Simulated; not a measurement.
# Formation energy of V_O in SiO₂

An O vacancy (V_O) in SiO₂ (P4₂/mnm), in a supercell of 96 atoms. The total energies were computed with r²SCAN. Zero on the horizontal axis is the valence edge.

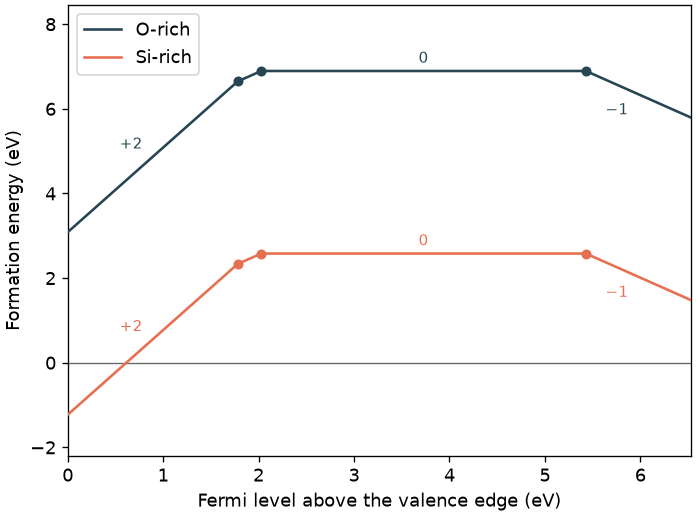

From the valence edge to the conduction edge the lowest charge state goes +2 → +1 → 0 → −1. The transition levels are ε(+2/+1) = 1.78 eV, ε(+1/0) = 2.03 eV and ε(0/−1) = 5.43 eV above the valence edge. Going from O-rich to Si-rich conditions lowers all formation energies by 4.31 eV and leaves the transition levels where they are. Under Si-rich conditions the energy falls below zero for some positions of the Fermi level, where the crystal would take up the defect by itself. Compounds other than the host aren't considered in these limits. Charge states from +2 to −1 were run. The corrections for finite cell size reach 0.45 eV. The gap is 6.53 eV in r²SCAN, as a rule still less than the measured one.

Measured cost of this study's runs, whether or not they are used above, all on 8 threads of Arm Neoverse V2, shared host:

| run | level | formula | atoms | charge | k-mesh | cutoff | runs | wall time |
| --- | --- | --- | --- | --- | --- | --- | --- | --- |
| relaxation of atoms | r2SCAN, spin-polarised | Si32O63 | 95 | -1 | 1×1×1 | 500 eV | 1 | 4.4 min |
| relaxation of atoms | r2SCAN | Si32O63 | 95 | 0 | 1×1×1 | 500 eV | 1 | 92 s |
| relaxation of atoms | r2SCAN, spin-polarised | Si32O63 | 95 | +1 | 1×1×1 | 500 eV | 1 | 2.8 min |
| relaxation of atoms | r2SCAN | Si32O63 | 95 | +2 | 1×1×1 | 500 eV | 1 | 1.7 min |
| relaxation of atoms | r2SCAN | SiO2 | 48 | 0 | 1×1×2 | 500 eV | 1 | 11 s |
| SCF and bands | r2SCAN | SiO2 | 6 | 0 | 7×7×10 | 500 eV | 2 | 2.4 to 2.5 s each |
| SCF and fields at the nuclei, from a saved state | r2SCAN, spin-polarised | Si32O63 | 95 | -1 | 2×2×2 | 500 eV | 1 | 3.4 min |
| SCF, from a saved state | r2SCAN | Si32O63 | 95 | 0 | 2×2×2 | 500 eV | 4 | 64 to 88 s each |
| SCF and fields at the nuclei, from a saved state | r2SCAN, spin-polarised | Si32O63 | 95 | +1 | 2×2×2 | 500 eV | 1 | 3.6 min |
| SCF, from a saved state | r2SCAN | Si32O63 | 95 | +2 | 2×2×2 | 500 eV | 1 | 78 s |
| SCF | r2SCAN | SiO2 | 48 | 0 | 2×2×4 | 500 eV | 1 | 19 s |
| place-levels (post-processing) | r2SCAN | Si32O63 | 95 | 0 | – | – | 1 | 0.52 s |

Each time is that of one step. Some steps read the files of earlier runs, which need not all be listed here.
